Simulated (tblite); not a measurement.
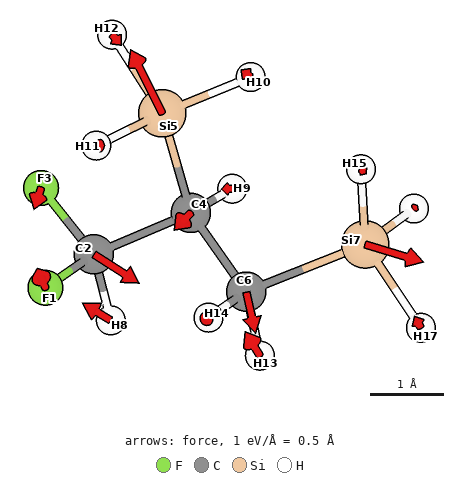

Starting geometry of C₃H₁₀F₂Si₂ with the computed forces as red arrows. A ball-and-stick model, seen at a tilt.

Computed with tblite 0.8.0, GFN2-xTB geometry optimisation, gas phase. 

> Is this structure relaxed? If not, where do the atoms go?

It isn't relaxed: the largest force vector, on a Si atom, is 2.25 eV/Å. The final displacements have little in common with the starting forces (cosine between the two patterns 0.25). After 120 geometry steps the energy has fallen by 48.4 kJ/mol. The atom that moves furthest after the best rigid fit is an H atom (0.64 Å). Largest moves by element: H 0.64 Å, F 0.29 Å, Si 0.18 Å, C 0.07 Å. Among the contacts that change: Si–Si 3.345 → 3.647 Å, C–Si 1.847 → 1.919 Å, C–Si 1.854 → 1.904 Å, C–H 1.130 → 1.096 Å. Among the angles between lasting bonds that change: C–C–H 106.0° → 114.3°, F–C–F 111.8° → 105.5°, F–C–H 113.2° → 107.0°. Among other motions, groups turn about C–Si by about 20°.

Run time: the GFN2-xTB geometry optimisation behind this (17 atoms in its input) took 0.84 s of wall time on one thread of Arm Neoverse V1, with a peak memory of 0.18 GiB. The host was shared, so the time is rough.
